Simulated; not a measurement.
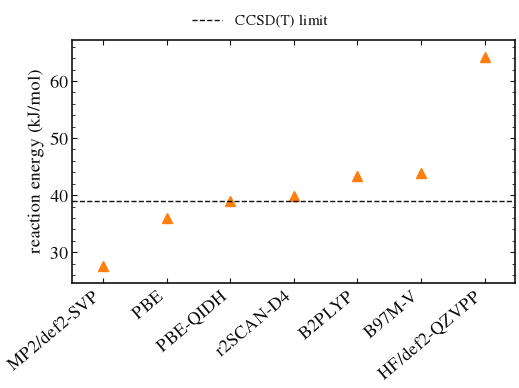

Electronic reaction energy of BSiH₅O₄ (BO[Si](O)(O)O) + C₂H₇N (CNC) → C₂H₉NO₃Si (CN(C)[Si](O)(O)O) + BH₃O (BO) (SMILES in brackets) at several levels (functionals in def2-TZVPP unless a basis is named), isolated molecules at PBE0-D4 triple-zeta geometries, minima by their frequencies, no zero-point or thermal terms. The line is frozen-core CCSD(T) at the basis limit (MP2 extrapolated from triple and quadruple zeta, plus CCSD(T) less MP2 in a smaller set). PBE-QIDH and B2PLYP hold a correlation term that converges slowly with the basis, so part of the distance to the limit is basis error. No dispersion term is added to PBE, PBE-QIDH and B2PLYP. The distance of MP2/def2-SVP to the limit includes basis error.

Which level comes closest to the line (CCSD(T) limit), and which misses most?

Closest PBE-QIDH (39.0 kJ/mol), against 38.9 kJ/mol; farthest HF/def2-QZVPP (64.3 kJ/mol).

Give the values.

```tsv
level	kJ/mol	less CCSD(T) limit
MP2/def2-SVP	27.6	−11.3
PBE	36.0	−2.9
PBE-QIDH	39.0	0.1
r2SCAN-D4	39.9	1.0
B2PLYP	43.3	4.4
B97M-V	43.9	5.0
HF/def2-QZVPP	64.3	25.4
CCSD(T) limit	38.9	0.0
```

Note: one conformer of each flexible molecule.
